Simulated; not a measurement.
BH6P

Input file:

```
crystal:
  periodic: [false, false, false]
  atoms:
    - {symbol: B, position_ang: [-0.665624, -0.385197, -0.449807]}
    - {symbol: H, position_ang: [-0.314339, -1.487848, 0.045417]}
    - {symbol: H, position_ang: [-0.438683, -0.461682, -1.619103]}
    - {symbol: H, position_ang: [-1.736708, -0.140443, 0.016388]}
    - {symbol: H, position_ang: [0.308660, -0.556822, 0.356371]}
    - {symbol: P, position_ang: [0.480269, 1.203865, 0.144868]}
    - {symbol: H, position_ang: [1.815625, 0.758196, -0.052078]}
    - {symbol: H, position_ang: [0.550801, 1.069931, 1.557844]}
basis:
  gaussian: {orbitals: def2-TZVPP}
hamiltonian: {xc: pbe0, dispersion: d4}
output: {orbitals: {seedname: orbitals}}
```

Run with:

```sh
dft run in.yaml --threads 2 --pin off --events-out ev --progress --plain --max-ram 4352MiB
```

A transition-state structure; geometry: PBE0-D4/def2-TZVP.

The calculation used RKS PBE0-D4/def2-TZVPP.

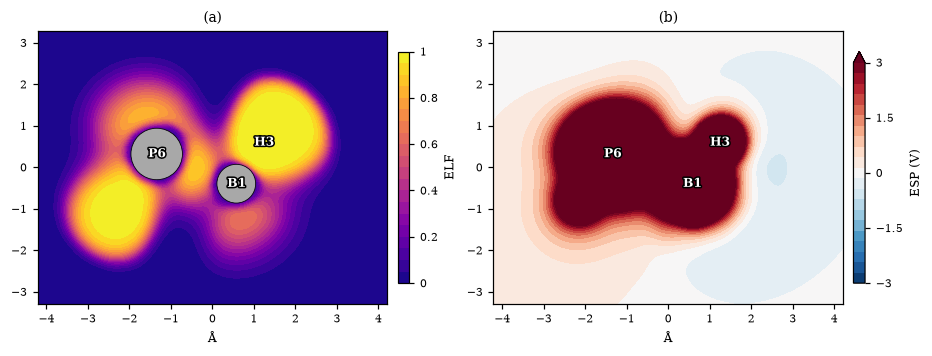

Figure 1. (a) electron localisation function; (b) molecular electrostatic potential on the plane of atoms H3, B1 and P6. Grey discs cover the atomic cores in the ELF map.

**Read the bonding off the picture.**

- The plane passes through B, H and P nuclei.
- B–P (2.05 Å): the ELF peaks at about 0.90 between the atoms: a shared electron pair.
- B–H (1.19 Å): the ELF climbs to about 1 towards the hydrogen, as it does in any bond to H: an ordinary covalent bond to hydrogen.
- In this plane, outside the dense part of the molecule, the potential is most negative (−0.5 V) near H3.

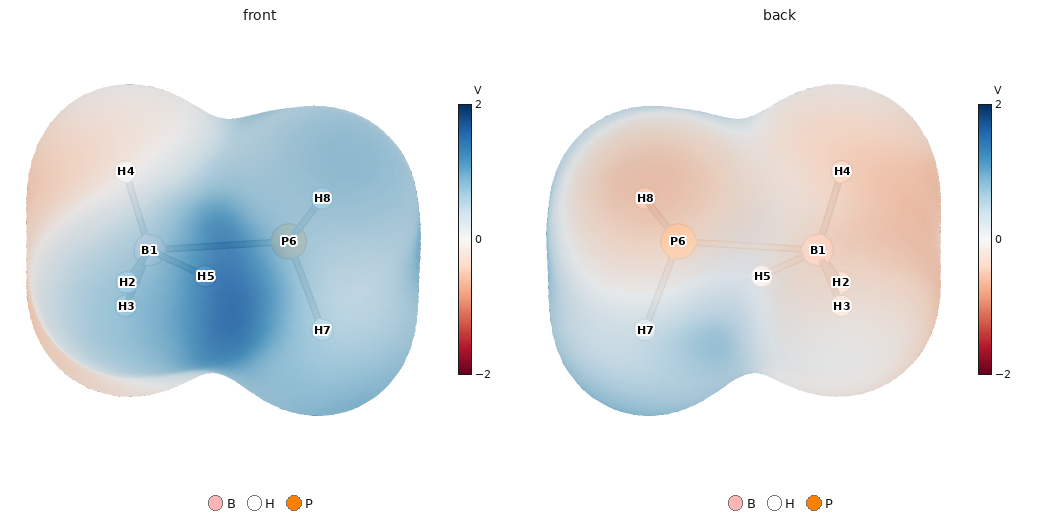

Figure 2. The electrostatic potential painted on the density surface at 0.002 e/bohr³, seen from the front and from behind; red is negative and blue positive.

**Which sites attract a positive test charge, and which a negative one?**

A positive charge is drawn to the negative regions and a negative charge to the positive ones. The most negative region (about −0.6 V) lies over P6, the most positive (about +1.6 V) over H5.

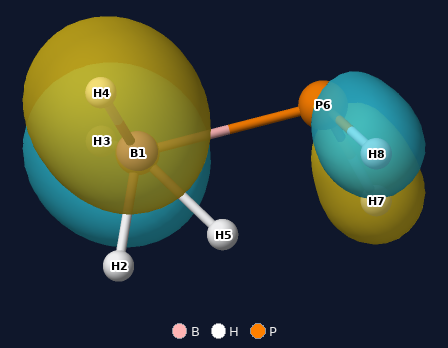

Figure 3. The HOMO−1 at ±0.15 Å⁻³ᐟ² (yellow and cyan are the two phases), seen from one side.

**Describe this orbital and give its energy.**

By Hirshfeld shares it lies mainly on B1 (about 35 %), H3 (about 20 %), H4 (about 20 %) and P6 (about 10 %). Its energy is −9.54 eV.

Run time: the PBE0-D4/def2-TZVPP run behind this (8 atoms in its input) took 1.8 s of wall time on 2 threads of Intel Xeon Platinum 8375C. The host was shared with other jobs. The program was a development build.
